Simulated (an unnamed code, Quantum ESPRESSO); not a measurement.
# Tuning the work function of Rh(100), part 5 of 9

Which overlayers raise and which lower the work function of Rh(100), and does electronegativity predict it?

Quantum ESPRESSO 7.5; plane-wave DFT, PBEsol, GBRV ultrasoft pseudopotentials; geometry by the unnamed code with PAW datasets.

So far. Step 8 (Ground state, Ag overlayer): The covered face stands at 4.66 eV against 5.25 eV when clean. Step 8 (Ground state, Ag overlayer): Inside the slab this potential holds the local part of the pseudopotentials, which can be repulsive at the nuclei; only its value in the vacuum has a meaning of its own.

### 9. Projections on atomic orbitals, Ag overlayer

The input, Ag.pdos.in:

```
&projwfc
  prefix = 'Ag.esm'
  outdir = './out'
  filpdos = 'Ag.pdos'
  Emin = -12.938
  Emax = -0.938
  DeltaE = 0.1
  ngauss = 0
  degauss = 0.01
/
```

Launch:

```sh
> OMP_NUM_THREADS=1 mpirun -n 4 projwfc.x -in Ag.pdos.in > Ag.pdos.out
```

Numbers of over 12 decimals in the logs are rounded to 6 here.

Output:

```text
[banner, memory and clock lines left out]
Program PROJWFC v.7.5 starts

          URL

     ./out/Ag.esm.save/

     IMPORTANT: XC functional enforced from input :
     Exchange-correlation= PBESOL
                           (   1   4  10   8   0   0   0)
     Any further DFT definition will be discarded
     Please, verify this is what you really want

     negative rho (up, down):  2.868E-01 0.000E+00

     Gaussian broadening (read from input): ngauss,degauss=   0    0.010000

     Calling projwave ....
     one sub-group per band group will be used

     linear algebra parallelized on   4 procs

  Problem Sizes
  natomwfc =           73
  nx       =           37
  nbnd     =           56
  nkstot   =           21
  npwx     =         1391
  nkb      =          133

     Atomic states used for projection
     (read from pseudopotential files):

     state #   1: atom   1 (Rh ), wfc  1 (l=1 m= 1)
     state #   2: atom   1 (Rh ), wfc  1 (l=1 m= 2)
     state #   3: atom   1 (Rh ), wfc  1 (l=1 m= 3)
     state #   4: atom   1 (Rh ), wfc  2 (l=2 m= 1)
     state #   5: atom   1 (Rh ), wfc  2 (l=2 m= 2)
     state #   6: atom   1 (Rh ), wfc  2 (l=2 m= 3)
     state #   7: atom   1 (Rh ), wfc  2 (l=2 m= 4)
     state #   8: atom   1 (Rh ), wfc  2 (l=2 m= 5)
     state #   9: atom   1 (Rh ), wfc  3 (l=0 m= 1)
     state #  10: atom   1 (Rh ), wfc  4 (l=1 m= 1)
     state #  11: atom   1 (Rh ), wfc  4 (l=1 m= 2)
     state #  12: atom   1 (Rh ), wfc  4 (l=1 m= 3)
     state #  13: atom   2 (Rh ), wfc  1 (l=1 m= 1)
     state #  14: atom   2 (Rh ), wfc  1 (l=1 m= 2)
     state #  15: atom   2 (Rh ), wfc  1 (l=1 m= 3)
     state #  16: atom   2 (Rh ), wfc  2 (l=2 m= 1)
     state #  17: atom   2 (Rh ), wfc  2 (l=2 m= 2)
     state #  18: atom   2 (Rh ), wfc  2 (l=2 m= 3)
     state #  19: atom   2 (Rh ), wfc  2 (l=2 m= 4)
     state #  20: atom   2 (Rh ), wfc  2 (l=2 m= 5)
     state #  21: atom   2 (Rh ), wfc  3 (l=0 m= 1)
     state #  22: atom   2 (Rh ), wfc  4 (l=1 m= 1)
     state #  23: atom   2 (Rh ), wfc  4 (l=1 m= 2)
     state #  24: atom   2 (Rh ), wfc  4 (l=1 m= 3)
     state #  25: atom   3 (Rh ), wfc  1 (l=1 m= 1)
     state #  26: atom   3 (Rh ), wfc  1 (l=1 m= 2)
     state #  27: atom   3 (Rh ), wfc  1 (l=1 m= 3)
     state #  28: atom   3 (Rh ), wfc  2 (l=2 m= 1)
     state #  29: atom   3 (Rh ), wfc  2 (l=2 m= 2)
     state #  30: atom   3 (Rh ), wfc  2 (l=2 m= 3)
     state #  31: atom   3 (Rh ), wfc  2 (l=2 m= 4)
     state #  32: atom   3 (Rh ), wfc  2 (l=2 m= 5)
     state #  33: atom   3 (Rh ), wfc  3 (l=0 m= 1)
     state #  34: atom   3 (Rh ), wfc  4 (l=1 m= 1)
     state #  35: atom   3 (Rh ), wfc  4 (l=1 m= 2)
     state #  36: atom   3 (Rh ), wfc  4 (l=1 m= 3)
     state #  37: atom   4 (Rh ), wfc  1 (l=1 m= 1)
     state #  38: atom   4 (Rh ), wfc  1 (l=1 m= 2)
     state #  39: atom   4 (Rh ), wfc  1 (l=1 m= 3)
     state #  40: atom   4 (Rh ), wfc  2 (l=2 m= 1)
     state #  41: atom   4 (Rh ), wfc  2 (l=2 m= 2)
     state #  42: atom   4 (Rh ), wfc  2 (l=2 m= 3)
     state #  43: atom   4 (Rh ), wfc  2 (l=2 m= 4)
     state #  44: atom   4 (Rh ), wfc  2 (l=2 m= 5)
     state #  45: atom   4 (Rh ), wfc  3 (l=0 m= 1)
     state #  46: atom   4 (Rh ), wfc  4 (l=1 m= 1)
     state #  47: atom   4 (Rh ), wfc  4 (l=1 m= 2)
     state #  48: atom   4 (Rh ), wfc  4 (l=1 m= 3)
     state #  49: atom   5 (Rh ), wfc  1 (l=1 m= 1)
     state #  50: atom   5 (Rh ), wfc  1 (l=1 m= 2)
     state #  51: atom   5 (Rh ), wfc  1 (l=1 m= 3)
     state #  52: atom   5 (Rh ), wfc  2 (l=2 m= 1)
     state #  53: atom   5 (Rh ), wfc  2 (l=2 m= 2)
     state #  54: atom   5 (Rh ), wfc  2 (l=2 m= 3)
     state #  55: atom   5 (Rh ), wfc  2 (l=2 m= 4)
     state #  56: atom   5 (Rh ), wfc  2 (l=2 m= 5)
     state #  57: atom   5 (Rh ), wfc  3 (l=0 m= 1)
     state #  58: atom   5 (Rh ), wfc  4 (l=1 m= 1)
     state #  59: atom   5 (Rh ), wfc  4 (l=1 m= 2)
     state #  60: atom   5 (Rh ), wfc  4 (l=1 m= 3)
     state #  61: atom   6 (Ag ), wfc  1 (l=0 m= 1)
     state #  62: atom   6 (Ag ), wfc  2 (l=1 m= 1)
     state #  63: atom   6 (Ag ), wfc  2 (l=1 m= 2)
     state #  64: atom   6 (Ag ), wfc  2 (l=1 m= 3)
     state #  65: atom   6 (Ag ), wfc  3 (l=2 m= 1)
     state #  66: atom   6 (Ag ), wfc  3 (l=2 m= 2)
     state #  67: atom   6 (Ag ), wfc  3 (l=2 m= 3)
     state #  68: atom   6 (Ag ), wfc  3 (l=2 m= 4)
     state #  69: atom   6 (Ag ), wfc  3 (l=2 m= 5)
     state #  70: atom   6 (Ag ), wfc  4 (l=0 m= 1)
     state #  71: atom   6 (Ag ), wfc  5 (l=1 m= 1)
     state #  72: atom   6 (Ag ), wfc  5 (l=1 m= 2)
     state #  73: atom   6 (Ag ), wfc  5 (l=1 m= 3)

[... projections of each state ...]
Lowdin Charges:

     Atom #   1: total charge =  14.9584, s =  0.3399,
     Atom #   1: total charge =  14.9584, p =  6.7394, pz=  2.1751, px=  2.2822, py=  2.2822,
     Atom #   1: total charge =  14.9584, d =  7.8790, dz2=  1.6741, dxz=  1.5699, dyz=  1.5699, dx2-y2=  1.5074, dxy=  1.5577,
     Atom #   2: total charge =  15.0128, s =  0.2973,
     Atom #   2: total charge =  15.0128, p =  6.9682, pz=  2.3371, px=  2.3155, py=  2.3155,
     Atom #   2: total charge =  15.0128, d =  7.7474, dz2=  1.6603, dxz=  1.4737, dyz=  1.4737, dx2-y2=  1.5237, dxy=  1.6161,
     Atom #   3: total charge =  14.9895, s =  0.2910,
     Atom #   3: total charge =  14.9895, p =  6.9316, pz=  2.3148, px=  2.3084, py=  2.3084,
     Atom #   3: total charge =  14.9895, d =  7.7669, dz2=  1.6316, dxz=  1.4955, dyz=  1.4955, dx2-y2=  1.4773, dxy=  1.6669,
     Atom #   4: total charge =  14.9817, s =  0.2921,
     Atom #   4: total charge =  14.9817, p =  6.9413, pz=  2.3165, px=  2.3124, py=  2.3124,
     Atom #   4: total charge =  14.9817, d =  7.7482, dz2=  1.6581, dxz=  1.4807, dyz=  1.4807, dx2-y2=  1.5176, dxy=  1.6111,
     Atom #   5: total charge =  15.0581, s =  0.2867,
     Atom #   5: total charge =  15.0581, p =  6.9259, pz=  2.3214, px=  2.3022, py=  2.3022,
     Atom #   5: total charge =  15.0581, d =  7.8456, dz2=  1.6656, dxz=  1.5262, dyz=  1.5262, dx2-y2=  1.5073, dxy=  1.6203,
     Atom #   6: total charge =  18.9263, s =  2.3988,
     Atom #   6: total charge =  18.9263, p =  6.8061, pz=  2.1653, px=  2.3204, py=  2.3204,
     Atom #   6: total charge =  18.9263, d =  9.7213, dz2=  1.9639, dxz=  1.9437, dyz=  1.9437, dx2-y2=  1.9161, dxy=  1.9539,
     Spilling Parameter:   0.0008

Note: The following floating-point exceptions are signalling: IEEE_DIVIDE_BY_ZERO IEEE_UNDERFLOW_FLAG
Note: The following floating-point exceptions are signalling: IEEE_DIVIDE_BY_ZERO IEEE_UNDERFLOW_FLAG
Note: The following floating-point exceptions are signalling: IEEE_DIVIDE_BY_ZERO IEEE_UNDERFLOW_FLAG
Note: The following floating-point exceptions are signalling: IEEE_DIVIDE_BY_ZERO IEEE_UNDERFLOW_FLAG
```

This step gave:

| Item | Value |
| --- | --- |
| spilling of the projection | 8.00e-4 |

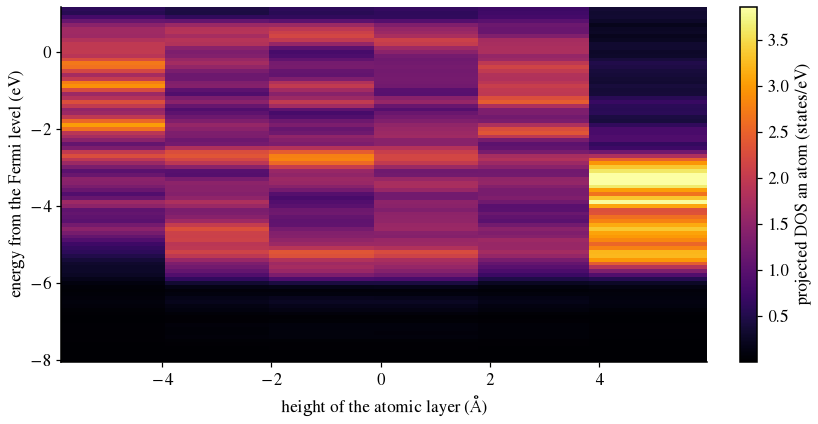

Projected DOS an atom over height of the atomic layer and energy from the Fermi level. Columns are the atomic layers from the bottom up.

The atomic orbitals miss 0.1 % of the occupied states; for empty states the projections can miss much more.

### 10. Geometry from the unnamed code, Au overlayer

Level of this step: plane-wave DFT, PBE, unnamed-code PAW (unnamed code).

System of this step: Rh(100), 5 layers, one monolayer of Au on hollow sites. The cell holds 6 atoms: 5 Rh and 1 Au. Its edges and angles: a = 2.687 Å, b = 2.687 Å, c = 26.600 Å, α = 90.0°, β = 90.0°, γ = 90.0°. It derives from Rh. Vacuum lies along c.

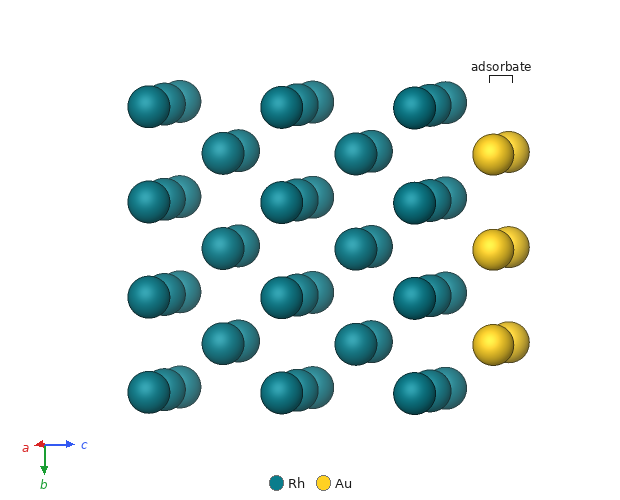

The cell of this step (rhodium blue, gold yellow). 2×3×1 cells are drawn. Some periodic images of atoms are drawn too.

The input, input.yaml:

```yaml
crystal:
  lattice:
    - [2.6870057685, 0.0, 0.0]
    - [0.0, 2.6870057685, 0.0]
    - [0.0, 0.0, 26.6]
  atoms:
    - { symbol: Rh, position: [0.0, 0.0, 0.3120300752] }
    - { symbol: Rh, position: [0.5, 0.5, 0.3834586466] }
    - { symbol: Rh, position: [0.0, 0.0, 0.454887218] }
    - { symbol: Rh, position: [0.5, 0.5, 0.5263157895] }
    - { symbol: Rh, position: [0.0, 0.0, 0.5977443609] }
    - { symbol: Au, position: [0.5, 0.5, 0.6740369979] }
kpoints:
  mp_grid: { grid: [10, 10, 1] }
hamiltonian:
  xc: pbe
scf:
  occupations: { method: fermi_dirac, width: 0.1 }
  convergence: { dr2_threshold: 1.0e-08 }
efield:
  axis: 3
  dipole_correction: true
  ramp_position: 0.97
  ramp_width: 0.04
relax:
  f_tol: 0.01
  constraints: [{ sites: [0, 1, 2] }]
output:
  write_potential: true
  write_density: true
  volumetric_format: npy
```

Launch:

```sh
> dft run input.yaml --threads 4 --pin off --max-ram 8192MiB --backend cpu --events-out ev --progress --plain --runs-dir out
```

Output:

```text
[...]
Crystal: 6 atoms, lattice volume = 192.052 Å³
Basis set: ecut = 420 eV, 3797 PW (Γ), exchange–correlation on 36×36×360 points (8 copies of the dense FFT grid, shifted against one another)
Bands: 63, of which v1, the nominal top of the filled ones, is band 52 counted from 1 (51 counted from 0)
Symmetry: 8 space group operations
[...]
F+E_penalty+E_count = -45162.18615124 eV   max|allowed force component| = 3.374e-3 eV/Å
  atoms:
    - { symbol: Rh, position: [0.0, 0.0, 0.312030] }
    - { symbol: Rh, position: [0.5, 0.5, 0.3834586466] }
    - { symbol: Rh, position: [0.0, 0.0, 0.454887218] }
    - { symbol: Rh, position: [0.5, 0.5, 0.528328] }
    - { symbol: Rh, position: [0, 0.0, 0.598711] }
    - { symbol: Au, position: [0.5, 0.5, 0.680705] }
[key lines of the parts left out:]
SCF converged after 8 iterations
Free energy (F): -45162.186151 eV
Fermi energy:    6.959802 eV
Dipole field:    D = -0.005020 V/Å  (p = -0.005328 e·Å, saw-weighted, corrected)
Work function:   Φ+ = 5.2060 eV   Φ− = 5.0724 eV
```

It took 32 s on 4 threads; peak memory 0.63 GiB.

The steps of the relaxation:

| step | energy less that of the first step (eV) | largest force component (eV/Å) |
| --- | --- | --- |
| 1 | 0.0000 | 0.8838 |
| 2 | -0.0622 | 0.3039 |
| 3 | -0.0677 | 0.1118 |
| 4 | -0.0688 | 0.0034 |

Forces are held to the 8 operations that the run works with; a distortion that breaks them can't arise in this run.

The atoms that moved most (Å):

| atom | dx | dy | dz | length |
| --- | --- | --- | --- | --- |
| Au6 | 0.000 | 0.000 | 0.177 | 0.177 |
| Rh4 | 0.000 | 0.000 | 0.054 | 0.054 |
| Rh5 | 0.000 | 0.000 | 0.026 | 0.026 |

The relaxed structure:

```xyz
6
Lattice="2.6870 0.0000 0.0000 0.0000 2.6870 0.0000 0.0000 0.0000 26.6000" Properties=species:S:1:pos:R:3
Rh    0.0000    0.0000    8.3000
Rh    1.3435    1.3435   10.2000
Rh    0.0000    0.0000   12.1000
Rh    1.3435    1.3435   14.0535
Rh    0.0000    0.0000   15.9257
Au    1.3435    1.3435   18.1068
```

The relaxation lowers the energy by 11 meV an atom. Held were the atoms numbered 1, 2 and 3; the forces quoted are those on the free ones.

Read from the output:

| Property | Result |
| --- | --- |
| free energy | -45162.1862 eV |
| energy at zero smearing | -45162.0472 eV |
| smearing term TS | 0.2780 eV |
| Fermi energy | 6.960 eV |
| work function of the upper face | 5.206 eV |
| dipole along the normal | -0.005328 e·Å |

(Continued in part 6 of 9.)

[Logs are printed without paths, hosts, clocks, repeated set-up lines and the standing remarks that a program may print on its own settings, such as how far it seeks lower states.]

[Hosts, paths, dates, database ids (printed as entryN), source tags and the programs' standing remarks are cut or masked in the printed files.]

[Maps of the electrostatic potential energy from the unnamed code leave out the sawtooth potential of an applied field or a dipole correction, so their vacuum need not be flat; planar profiles and work functions include it.]
